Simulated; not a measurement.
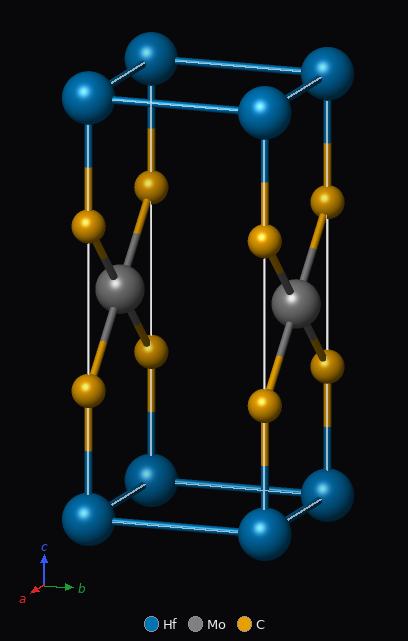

The crystal in a ball-and-stick representation, seen slightly off an axis. The wireframe shows the conventional unit cell. Cell: a = 2.99 Å, b = 3.09 Å, c = 7.12 Å, α = 90.00°, β = 90.00°, γ = 90.00°.

Origin of the cell: a random cell made by a generator, so it need not be a real form of the compound. Earlier steps of the study may have refined or changed the cell and positions. A calculation with the program used it as input.

Q: Describe the crystal.

A: The stoichiometry is HfMoC2. The atoms follow space group Pmmm (No. 47); the Bravais lattice is primitive orthorhombic. It has 4 atoms to the cell (1 Hf, 1 Mo, 2 C). About every Hf there are four Hf and two C in a distorted octahedral arrangement (about 3.0 to 3.1 Å to Hf, 2.2 Å to C). Each Mo has four C in a square planar arrangement at about 2.0 Å. Around each C lie two Mo and one Hf (about 2.0 Å to Mo, 2.2 Å to Hf). Not all metal-metal contacts are counted. The bonds build a three-dimensional framework.

Method used: unnamed code, DFT PBE, scalar-relativistic, plane waves, PAW. It ran with plane waves up to 420 eV, a 16×16×8 k-point grid, Gaussian smearing of 0.1 eV, no spin polarisation.

Q: Classify it as metallic or gapped, with the value.

A: A metal: bands cross the Fermi level.

Q: What charge does Bader's analysis assign to each element?

A: Hf +0.94 e; Mo +1.27 e; C -1.10 e.

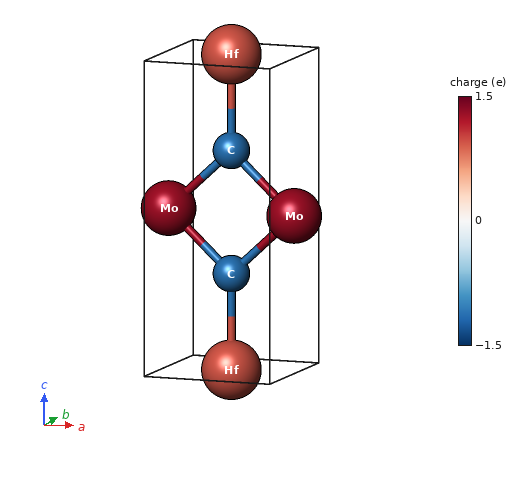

The atoms coloured by those charges. The run's cell of 4 atoms is drawn, so axes and origin can differ from the first picture.

Q: Is the geometry at rest?

A: Yes. All forces vanish to within 0.01 eV/Å. The pressure is 0.0 GPa, close to zero.

Run time: the PBE single point behind this (4 atoms in its input) took 2.2 min of wall time on one thread of AMD EPYC 7R43 (Zen 3), with a peak memory of 1.3 GiB. Launch command: `dft run input.yaml --threads 1 --pin off --max-ram 2560MiB --backend cpu --events-out ev --progress --plain --runs-dir out`. The host was shared, and the program was a development build.
